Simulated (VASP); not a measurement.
# GW on GaAs

Wanted: how far GW moves the Kohn-Sham levels of GaAs. The cell is of the zinc-blende type, one of the forms listed for this formula. The start is a cell from a database of measured crystal structures.

Main program and level: VASP 6.6.1; r2SCAN; plane waves and PAW (As_GW, Ga_d_GW), in the first sound run; inputs show where later runs differ.

Report form: the programs' logs are mostly left out.

### Step 1. The structure

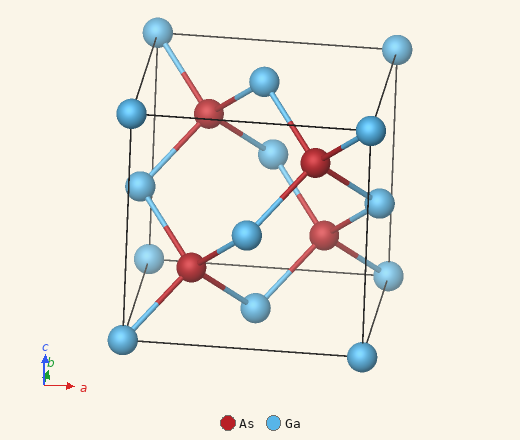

Start, viewed slightly off an axis; arsenic red, gallium blue. This picture shows the conventional cell, with its axes. Bonds to atoms that aren't drawn are left out. Some periodic images of atoms are drawn too.

Coordinates:

```cif
data_structure
_symmetry_space_group_name_H-M 'F-43m'
_symmetry_Int_Tables_number 216
_cell_length_a 5.6537
_cell_length_b 5.6537
_cell_length_c 5.6537
_cell_angle_alpha 90.000
_cell_angle_beta 90.000
_cell_angle_gamma 90.000
_cell_volume 180.72
loop_
_atom_site_label
_atom_site_type_symbol
_atom_site_symmetry_multiplicity
_atom_site_Wyckoff_symbol
_atom_site_fract_x
_atom_site_fract_y
_atom_site_fract_z
_atom_site_occupancy
As1 As 4 c 0.25000 0.25000 0.25000 1
Ga1 Ga 4 a 0.00000 0.00000 0.00000 1
```

### Step 2. Empty bands, functional r2SCAN

The next step needs empty bands that the ground-state run didn't converge, so the Hamiltonian is diagonalised exactly for NBANDS bands, in a single step. LOPTICS writes the k-derivatives of the orbitals (WAVEDER), which give the long-wavelength limit of the screening.

The input, INCAR:

```
SYSTEM = GaAs
PREC = Accurate
ENCUT = 430
ISMEAR = 0
SIGMA = 0.01
LREAL = .FALSE.
METAGGA = R2SCAN
LASPH = .TRUE.
NBANDS = 136
ALGO = Exact
NELM = 1
LWAVE = .TRUE.
LCHARG = .FALSE.
LOPTICS = .TRUE.
NEDOS = 1000
CSHIFT = 0.1
```

The input, POSCAR:

```
GaAs
1.0
    0.0000000000      2.8268500000      2.8268500000
    2.8268500000      0.0000000000      2.8268500000
    2.8268500000      2.8268500000      0.0000000000
As Ga
1 1
Direct
    0.7500000000      0.7500000000      0.7500000000
    0.0000000000      0.0000000000      0.0000000000
```

The input, KPOINTS:

```
Automatic mesh
0
Gamma
6 6 6
0 0 0
```

The projector-augmented-wave data sets are As_GW and Ga_d_GW (PBE family, release 64).

Run with:

```bash
$ mpirun -np 8 vasp_std
```

Run time: 54 s. Hardware: 8 MPI ranks of AMD EPYC 7R43, shared host; peak memory 1 GiB; 5.5 min of CPU time.

The PAW data sets were made with PBE, which is usual practice but a small mismatch for other functionals.

WAVECAR now holds 136 bands for 18 electrons. Its independent-particle dielectric tensor has xx, yy, zz = 19.5, 19.5, 19.5 on this mesh, which isn't tested for convergence in mesh or bands and lacks local fields.

### Step 3. G0W0, functional r2SCAN, start r2SCAN

This step: G0W0 on r2SCAN; plane waves and PAW (As_GW, Ga_d_GW) (VASP 6.6.1).

G0W0 keeps orbitals and screening fixed and shifts each of the lowest NBANDSGW levels once.

The input, INCAR:

```
SYSTEM = GaAs
PREC = Accurate
ENCUT = 430
ISMEAR = 0
SIGMA = 0.01
LREAL = .FALSE.
METAGGA = R2SCAN
LASPH = .TRUE.
NBANDS = 136
ALGO = EVGW0
NELMGW = 1
ENCUTGW = 120
NOMEGA = 64
PRECFOCK = Fast
NBANDSGW = 24
LWAVE = .FALSE.
LCHARG = .FALSE.
```

POSCAR is that of step 2.

KPOINTS is that of step 2.

Run with:

```bash
$ mpirun -np 8 vasp_std
```

The job ended after 9.9 min (8 MPI ranks; peak memory 1.9 GiB; 63 min of CPU time).

Numbers from this step:

* quasiparticle gap on the mesh: 1.627 eV
* smallest direct quasiparticle gap on the mesh: 1.627 eV
* gap of the starting orbitals on the mesh: 0.9870 eV

GW takes the gap from 0.987 to 1.627 eV. Spin-orbit coupling is left out. The value holds for 136 bands, ENCUTGW = 120 eV and this mesh, and isn't shown to be converged in them.

### Step 4. Orbitals for another starting point

This step: PBE; plane waves and PAW (As_GW, Ga_d_GW) (VASP 6.6.1).

A hybrid converges faster from good orbitals, so a cheap PBE run writes WAVECAR first.

The input, INCAR:

```
SYSTEM = GaAs
PREC = Accurate
ENCUT = 430
EDIFF = 1E-05
NELM = 100
ISMEAR = 0
SIGMA = 0.01
LREAL = .FALSE.
ALGO = Normal
GGA = PE
NBANDS = 15
LORBIT = 11
LWAVE = .TRUE.
LCHARG = .FALSE.
KPAR = 8
```

POSCAR is that of step 3.

KPOINTS is that of step 3.

Run with:

```bash
$ mpirun -np 8 vasp_std
```

It took 7.4 s on 8 MPI ranks; peak memory 0.97 GiB.

The gap is read on the k-mesh alone, so it is an upper bound where the band edges lie off the mesh.

Numbers from this step:

* free energy (TOTEN): -8.216 eV
* Fermi energy: 3.911 eV
* pressure: 3.337 GPa
* gap on the k-mesh: 0.5061 eV
* least direct gap on the k-mesh: 0.5061 eV

### Step 5. Another starting point, functional HSE with 0.08 exact exchange

This step: HSE with 0.08 exact exchange; plane waves and PAW (As_GW, Ga_d_GW) (VASP 6.6.1).

To see how much the result owes to its start, the ground state is made again with HSE with 0.08 exact exchange. A small SIGMA keeps every occupation at zero or full.

The input, INCAR:

```
SYSTEM = GaAs
PREC = Accurate
ENCUT = 430
EDIFF = 1E-08
NELM = 100
ISMEAR = 0
SIGMA = 0.01
LREAL = .FALSE.
ALGO = Normal
LHFCALC = .TRUE.
AEXX = 0.08
GGA = PE
LASPH = .TRUE.
NBANDS = 15
PRECFOCK = Fast
LORBIT = 11
LWAVE = .TRUE.
LCHARG = .FALSE.
KPAR = 8
HFSCREEN = 0.2
```

POSCAR is that of step 4.

KPOINTS is that of step 4.

The WAVECAR or CHGCAR of an earlier step is read.

Run with:

```bash
$ mpirun -np 8 vasp_std
```

Wall time 6.6 min (8 MPI ranks); peak memory 1.8 GiB.

Numbers from this step:

| Item | Value |
| --- | --- |
| free energy (TOTEN) | -8.716 eV |
| Fermi energy | 3.800 eV |
| gap on the k-mesh | 0.7766 eV |
| least direct gap on the k-mesh | 0.7766 eV |

### Step 6. Empty bands, functional HSE with 0.08 exact exchange

The input, INCAR:

```
SYSTEM = GaAs
PREC = Accurate
ENCUT = 430
ISMEAR = 0
SIGMA = 0.01
LREAL = .FALSE.
LHFCALC = .TRUE.
AEXX = 0.08
GGA = PE
LASPH = .TRUE.
NBANDS = 136
PRECFOCK = Fast
HFSCREEN = 0.2
ALGO = Exact
NELM = 1
LWAVE = .TRUE.
LCHARG = .FALSE.
LOPTICS = .TRUE.
NEDOS = 1000
CSHIFT = 0.1
```

POSCAR is that of step 5.

KPOINTS is that of step 5.

The run starts from files that an earlier step left in the folder.

Run with:

```bash
$ mpirun -np 8 vasp_std
```

It took 40 min on 8 MPI ranks; peak memory 2 GiB.

### Step 7. G0W0, functional HSE with 0.08 exact exchange, start HSE with 0.08 exact exchange

This step: G0W0 on HSE with 0.08 exact exchange; plane waves and PAW (As_GW, Ga_d_GW) (VASP 6.6.1).

The input, INCAR:

```
SYSTEM = GaAs
PREC = Accurate
ENCUT = 430
ISMEAR = 0
SIGMA = 0.01
LREAL = .FALSE.
LHFCALC = .TRUE.
AEXX = 0.08
GGA = PE
LASPH = .TRUE.
NBANDS = 136
PRECFOCK = Fast
HFSCREEN = 0.2
ALGO = EVGW0
NELMGW = 1
ENCUTGW = 120
NOMEGA = 64
NBANDSGW = 24
LWAVE = .FALSE.
LCHARG = .FALSE.
```

POSCAR is that of step 6.

KPOINTS is that of step 6.

The WAVECAR or CHGCAR of an earlier step is read.

Run with:

```bash
$ mpirun -np 8 vasp_std
```

Elapsed: 6.1 min, on 8 MPI ranks; peak memory 2.7 GiB; 49 min of CPU time.

GW takes the gap from 0.777 to 1.532 eV. That is -95 meV against G0W0 on r2SCAN. Spin-orbit coupling is left out. The value holds for 136 bands, ENCUTGW = 120 eV and this mesh, and isn't shown to be converged in them.

### Step 8. Another starting point, functional HSE with 0.16 exact exchange

This step: HSE with 0.16 exact exchange; plane waves and PAW (As_GW, Ga_d_GW) (VASP 6.6.1).

To see how much the result owes to its start, the ground state is made again with HSE with 0.16 exact exchange. A small SIGMA keeps every occupation at zero or full.

The input, INCAR:

```
SYSTEM = GaAs
PREC = Accurate
ENCUT = 430
EDIFF = 1E-08
NELM = 100
ISMEAR = 0
SIGMA = 0.01
LREAL = .FALSE.
ALGO = Normal
LHFCALC = .TRUE.
AEXX = 0.16
GGA = PE
LASPH = .TRUE.
NBANDS = 15
PRECFOCK = Fast
LORBIT = 11
LWAVE = .TRUE.
LCHARG = .FALSE.
KPAR = 8
HFSCREEN = 0.2
```

POSCAR is that of step 7.

KPOINTS is that of step 7.

Run with:

```bash
$ mpirun -np 8 vasp_std
```

The job ended after 4.4 min (8 MPI ranks; peak memory 1.8 GiB; 34 min of CPU time).

### Step 9. Empty bands, functional HSE with 0.16 exact exchange

ALGO = Exact makes the empty bands from the converged ground state in one step. LOPTICS writes the k-derivatives of the orbitals (WAVEDER), which give the long-wavelength limit of the screening.

The input, INCAR:

```
SYSTEM = GaAs
PREC = Accurate
ENCUT = 430
ISMEAR = 0
SIGMA = 0.01
LREAL = .FALSE.
LHFCALC = .TRUE.
AEXX = 0.16
GGA = PE
LASPH = .TRUE.
NBANDS = 136
PRECFOCK = Fast
HFSCREEN = 0.2
ALGO = Exact
NELM = 1
LWAVE = .TRUE.
LCHARG = .FALSE.
LOPTICS = .TRUE.
NEDOS = 1000
CSHIFT = 0.1
```

POSCAR is that of step 8.

KPOINTS is that of step 8.

The WAVECAR or CHGCAR of an earlier step is read.

Run with:

```bash
$ mpirun -np 8 vasp_std
```

Wall time 37 min (8 MPI ranks); peak memory 2.2 GiB.

### Step 10. G0W0, functional HSE with 0.16 exact exchange, start HSE with 0.16 exact exchange

This step: G0W0 on HSE with 0.16 exact exchange; plane waves and PAW (As_GW, Ga_d_GW) (VASP 6.6.1).

One pass of GW corrects the levels to first order, with G and W from the starting orbitals.

The input, INCAR:

```
SYSTEM = GaAs
PREC = Accurate
ENCUT = 430
ISMEAR = 0
SIGMA = 0.01
LREAL = .FALSE.
LHFCALC = .TRUE.
AEXX = 0.16
GGA = PE
LASPH = .TRUE.
NBANDS = 136
PRECFOCK = Fast
HFSCREEN = 0.2
ALGO = EVGW0
NELMGW = 1
ENCUTGW = 120
NOMEGA = 64
NBANDSGW = 24
LWAVE = .FALSE.
LCHARG = .FALSE.
```

POSCAR is that of step 9.

KPOINTS is that of step 9.

The WAVECAR or CHGCAR of an earlier step is read.

Run with:

```bash
$ mpirun -np 8 vasp_std
```

Elapsed: 6.5 min, on 8 MPI ranks; peak memory 2.8 GiB; 51 min of CPU time.

GW takes the gap from 1.060 to 1.667 eV. That is +40 meV against G0W0 on r2SCAN. Spin-orbit coupling is left out. The value holds for 136 bands, ENCUTGW = 120 eV and this mesh, and isn't shown to be converged in them.

### Step 11. Another starting point, functional HSE with 0.25 exact exchange

This step: HSE with 0.25 exact exchange; plane waves and PAW (As_GW, Ga_d_GW) (VASP 6.6.1).

To see how much the result owes to its start, the ground state is made again with HSE with 0.25 exact exchange. EDIFF is tight for accurate orbitals, and a narrow smearing avoids fractional occupations.

The input, INCAR:

```
SYSTEM = GaAs
PREC = Accurate
ENCUT = 430
EDIFF = 1E-08
NELM = 100
ISMEAR = 0
SIGMA = 0.01
LREAL = .FALSE.
ALGO = Normal
LHFCALC = .TRUE.
AEXX = 0.25
GGA = PE
LASPH = .TRUE.
NBANDS = 15
PRECFOCK = Fast
LORBIT = 11
LWAVE = .TRUE.
LCHARG = .FALSE.
KPAR = 8
HFSCREEN = 0.2
```

POSCAR is that of step 10.

KPOINTS is that of step 10.

Run with:

```bash
$ mpirun -np 8 vasp_std
```

Run time: 5.7 min. Hardware: 8 MPI ranks; peak memory 1.9 GiB.

### Step 12. Empty bands, functional HSE with 0.25 exact exchange

The input, INCAR:

```
SYSTEM = GaAs
PREC = Accurate
ENCUT = 430
ISMEAR = 0
SIGMA = 0.01
LREAL = .FALSE.
LHFCALC = .TRUE.
AEXX = 0.25
GGA = PE
LASPH = .TRUE.
NBANDS = 136
PRECFOCK = Fast
HFSCREEN = 0.2
ALGO = Exact
NELM = 1
LWAVE = .TRUE.
LCHARG = .FALSE.
LOPTICS = .TRUE.
NEDOS = 1000
CSHIFT = 0.1
```

POSCAR is that of step 11.

KPOINTS is that of step 11.

The run starts from files that an earlier step left in the folder.

Run with:

```bash
$ mpirun -np 8 vasp_std
```

Elapsed: 40 min, on 8 MPI ranks; peak memory 2.1 GiB.

### Step 13. G0W0, functional HSE with 0.25 exact exchange, start HSE with 0.25 exact exchange

This step: G0W0 on HSE with 0.25 exact exchange; plane waves and PAW (As_GW, Ga_d_GW) (VASP 6.6.1).

The input, INCAR:

```
SYSTEM = GaAs
PREC = Accurate
ENCUT = 430
ISMEAR = 0
SIGMA = 0.01
LREAL = .FALSE.
LHFCALC = .TRUE.
AEXX = 0.25
GGA = PE
LASPH = .TRUE.
NBANDS = 136
PRECFOCK = Fast
HFSCREEN = 0.2
ALGO = EVGW0
NELMGW = 1
ENCUTGW = 120
NOMEGA = 64
NBANDSGW = 24
LWAVE = .FALSE.
LCHARG = .FALSE.
```

POSCAR is that of step 12.

KPOINTS is that of step 12.

The run starts from files that an earlier step left in the folder.

Run with:

```bash
$ mpirun -np 8 vasp_std
```

Run time: 7.1 min. Hardware: 8 MPI ranks; peak memory 2.8 GiB; 56 min of CPU time.

GW takes the gap from 1.397 to 1.819 eV. That is +192 meV against G0W0 on r2SCAN. Spin-orbit coupling is left out. The value holds for 136 bands, ENCUTGW = 120 eV and this mesh, and isn't shown to be converged in them.

### Step 14. Another starting point, functional HSE with 0.33 exact exchange

This step: HSE with 0.33 exact exchange; plane waves and PAW (As_GW, Ga_d_GW) (VASP 6.6.1).

To see how much the result owes to its start, the ground state is made again with HSE with 0.33 exact exchange. A small SIGMA keeps every occupation at zero or full.

The input, INCAR:

```
SYSTEM = GaAs
PREC = Accurate
ENCUT = 430
EDIFF = 1E-08
NELM = 100
ISMEAR = 0
SIGMA = 0.01
LREAL = .FALSE.
ALGO = Normal
LHFCALC = .TRUE.
AEXX = 0.33
GGA = PE
LASPH = .TRUE.
NBANDS = 15
PRECFOCK = Fast
LORBIT = 11
LWAVE = .TRUE.
LCHARG = .FALSE.
KPAR = 8
HFSCREEN = 0.2
```

POSCAR is that of step 13.

KPOINTS is that of step 13.

Run with:

```bash
$ mpirun -np 8 vasp_std
```

It took 6.3 min on 8 MPI ranks; peak memory 1.8 GiB; 50 min of CPU time.

### Step 15. Empty bands, functional HSE with 0.33 exact exchange

The input, INCAR:

```
SYSTEM = GaAs
PREC = Accurate
ENCUT = 430
ISMEAR = 0
SIGMA = 0.01
LREAL = .FALSE.
LHFCALC = .TRUE.
AEXX = 0.33
GGA = PE
LASPH = .TRUE.
NBANDS = 136
PRECFOCK = Fast
HFSCREEN = 0.2
ALGO = Exact
NELM = 1
LWAVE = .TRUE.
LCHARG = .FALSE.
LOPTICS = .TRUE.
NEDOS = 1000
CSHIFT = 0.1
```

POSCAR is that of step 14.

KPOINTS is that of step 14.

The run starts from files that an earlier step left in the folder.

Run with:

```bash
$ mpirun -np 8 vasp_std
```

Run time: 35 min. Hardware: 8 MPI ranks; peak memory 2.2 GiB; 4.7 h of CPU time.

### Step 16. G0W0, functional HSE with 0.33 exact exchange, start HSE with 0.33 exact exchange

This step: G0W0 on HSE with 0.33 exact exchange; plane waves and PAW (As_GW, Ga_d_GW) (VASP 6.6.1).

The input, INCAR:

```
SYSTEM = GaAs
PREC = Accurate
ENCUT = 430
ISMEAR = 0
SIGMA = 0.01
LREAL = .FALSE.
LHFCALC = .TRUE.
AEXX = 0.33
GGA = PE
LASPH = .TRUE.
NBANDS = 136
PRECFOCK = Fast
HFSCREEN = 0.2
ALGO = EVGW0
NELMGW = 1
ENCUTGW = 120
NOMEGA = 64
NBANDSGW = 24
LWAVE = .FALSE.
LCHARG = .FALSE.
```

POSCAR is that of step 15.

KPOINTS is that of step 15.

The WAVECAR or CHGCAR of an earlier step is read.

Run with:

```bash
$ mpirun -np 8 vasp_std
```

Run time: 6.3 min. Hardware: 8 MPI ranks; peak memory 2.8 GiB.

GW takes the gap from 1.712 to 1.953 eV. That is +326 meV against G0W0 on r2SCAN. Spin-orbit coupling is left out. The value holds for 136 bands, ENCUTGW = 120 eV and this mesh, and isn't shown to be converged in them.

### Step 17. Another starting point, functional HSE with 0.42 exact exchange

This step: HSE with 0.42 exact exchange; plane waves and PAW (As_GW, Ga_d_GW) (VASP 6.6.1).

To see how much the result owes to its start, the ground state is made again with HSE with 0.42 exact exchange. EDIFF is tight for accurate orbitals, and a narrow smearing avoids fractional occupations.

The input, INCAR:

```
SYSTEM = GaAs
PREC = Accurate
ENCUT = 430
EDIFF = 1E-08
NELM = 100
ISMEAR = 0
SIGMA = 0.01
LREAL = .FALSE.
ALGO = Normal
LHFCALC = .TRUE.
AEXX = 0.42
GGA = PE
LASPH = .TRUE.
NBANDS = 15
PRECFOCK = Fast
LORBIT = 11
LWAVE = .TRUE.
LCHARG = .FALSE.
KPAR = 8
HFSCREEN = 0.2
```

POSCAR is that of step 16.

KPOINTS is that of step 16.

Run with:

```bash
$ mpirun -np 8 vasp_std
```

Wall time 6 min (8 MPI ranks); peak memory 1.8 GiB.

### Step 18. Empty bands, functional HSE with 0.42 exact exchange

The input, INCAR:

```
SYSTEM = GaAs
PREC = Accurate
ENCUT = 430
ISMEAR = 0
SIGMA = 0.01
LREAL = .FALSE.
LHFCALC = .TRUE.
AEXX = 0.42
GGA = PE
LASPH = .TRUE.
NBANDS = 136
PRECFOCK = Fast
HFSCREEN = 0.2
ALGO = Exact
NELM = 1
LWAVE = .TRUE.
LCHARG = .FALSE.
LOPTICS = .TRUE.
NEDOS = 1000
CSHIFT = 0.1
```

POSCAR is that of step 17.

KPOINTS is that of step 17.

The run starts from files that an earlier step left in the folder.

Run with:

```bash
$ mpirun -np 8 vasp_std
```

The job ended after 37 min (8 MPI ranks; peak memory 2.2 GiB).

(Continued in part 2 of 2.)

[Lines on the potential files, build, host, timing and source positions are cut from VASP's logs without a mark.]

[Logs are printed without paths, hosts, clocks, repeated set-up lines and the standing remarks that a program may print on its own settings, such as how far it seeks lower states.]

[Hosts, paths, dates, database ids (printed as entryN), source tags and the programs' standing remarks are cut or masked in the printed files.]

[Pressures printed for these runs are not shown converged in the cutoff: they can be off by several GPa and have the wrong sign.]

[In band tables of VASP the shares of atoms and orbitals are scaled to a sum of 1 inside the atoms' spheres.]
